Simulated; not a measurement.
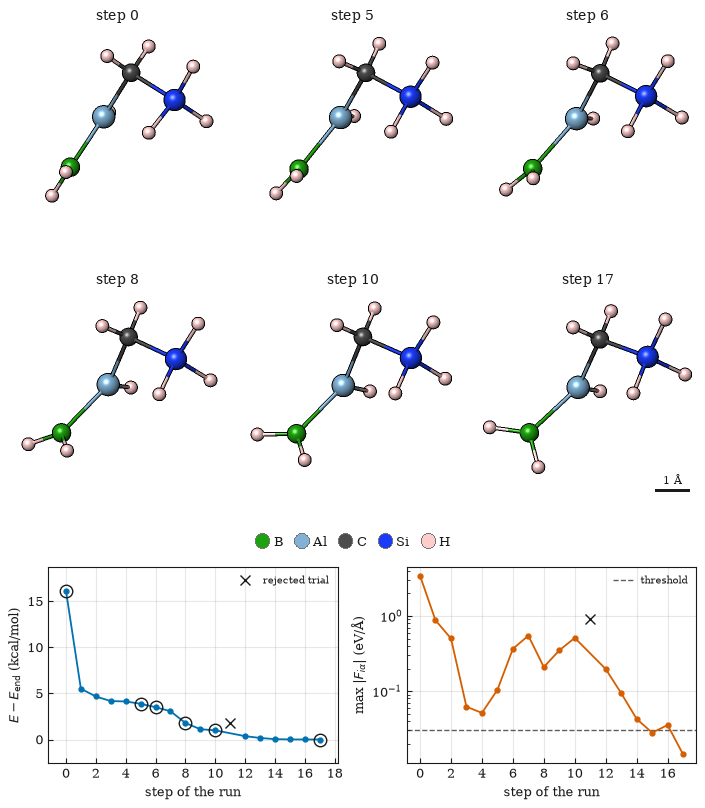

Frames of a relaxation of CH8AlBSi (coarse preliminary run), marked on the history of the run. The picture is a ball-and-stick view, seen from a free direction.

The start comes from a force field.

These are results of RKS PBE-D4/def2-SVP, not measurements. (force threshold 0.03 eV/Å; at most 200 steps)

Describe the path.

The atom that moves furthest after the best rigid fit is an H atom (1.44 Å). By element the largest moves are H 1.44 Å, B 0.37 Å, Al 0.24 Å, Si 0.24 Å, C 0.09 Å. Near-neighbour distances that change, for instance: Al–B 2.005 → 2.119 Å, H–Si 1.401 → 1.509 Å, C–H 1.048 → 1.112 Å, C–H 1.171 → 1.112 Å. Among the angles between lasting bonds that change: C–Si–H 104.2° → 110.2°, H–Si–H 113.0° → 107.7°, Si–C–H 112.6° → 107.5°. Among other motions, groups turn about Al–B by about 90°, Al–C by about 30°. Over 16 accepted moves (17 points after the start) the energy falls by 16.2 kcal/mol. Largest force component: 3.4 eV/Å at the start, 0.014 eV/Å at the end. The line search rejected the trial step at point 11 of the run, counted from 0. The run took 35 s on 2 threads of Arm Neoverse V2 (shared host). From step 0 to 5: an H atom moves most (0.34 Å), energy −12.3 kcal/mol. From step 5 to 6: an H atom moves most (0.19 Å), energy −0.37 kcal/mol. From step 6 to 8: an H atom moves most (0.36 Å), energy −1.71 kcal/mol. From step 8 to 10: H atoms move most (0.38 Å), energy −0.80 kcal/mol. From step 10 to 17: an H atom moves most (0.37 Å), energy −0.99 kcal/mol.

```json
{"step": "0", "E − E(0), kcal/mol": "0.00", "largest force component, eV/Å": "3.4447", "note": ""}
{"step": "1", "E − E(0), kcal/mol": "-10.65", "largest force component, eV/Å": "0.8770", "note": ""}
{"step": "2", "E − E(0), kcal/mol": "-11.49", "largest force component, eV/Å": "0.5027", "note": ""}
{"step": "3", "E − E(0), kcal/mol": "-11.99", "largest force component, eV/Å": "0.0620", "note": ""}
{"step": "4", "E − E(0), kcal/mol": "-12.03", "largest force component, eV/Å": "0.0513", "note": ""}
{"step": "5", "E − E(0), kcal/mol": "-12.28", "largest force component, eV/Å": "0.1039", "note": ""}
{"step": "6", "E − E(0), kcal/mol": "-12.65", "largest force component, eV/Å": "0.3655", "note": ""}
{"step": "7", "E − E(0), kcal/mol": "-13.09", "largest force component, eV/Å": "0.5479", "note": ""}
{"step": "8", "E − E(0), kcal/mol": "-14.36", "largest force component, eV/Å": "0.2091", "note": ""}
{"step": "9", "E − E(0), kcal/mol": "-15.04", "largest force component, eV/Å": "0.3490", "note": ""}
{"step": "10", "E − E(0), kcal/mol": "-15.16", "largest force component, eV/Å": "0.5115", "note": ""}
{"step": "11", "E − E(0), kcal/mol": "-14.41", "largest force component, eV/Å": "0.9027", "note": "rejected"}
{"step": "12", "E − E(0), kcal/mol": "-15.79", "largest force component, eV/Å": "0.1969", "note": ""}
{"step": "13", "E − E(0), kcal/mol": "-15.99", "largest force component, eV/Å": "0.0938", "note": ""}
{"step": "14", "E − E(0), kcal/mol": "-16.12", "largest force component, eV/Å": "0.0426", "note": ""}
{"step": "15", "E − E(0), kcal/mol": "-16.15", "largest force component, eV/Å": "0.0280", "note": ""}
{"step": "16", "E − E(0), kcal/mol": "-16.15", "largest force component, eV/Å": "0.0354", "note": ""}
{"step": "17", "E − E(0), kcal/mol": "-16.16", "largest force component, eV/Å": "0.0144", "note": ""}
```
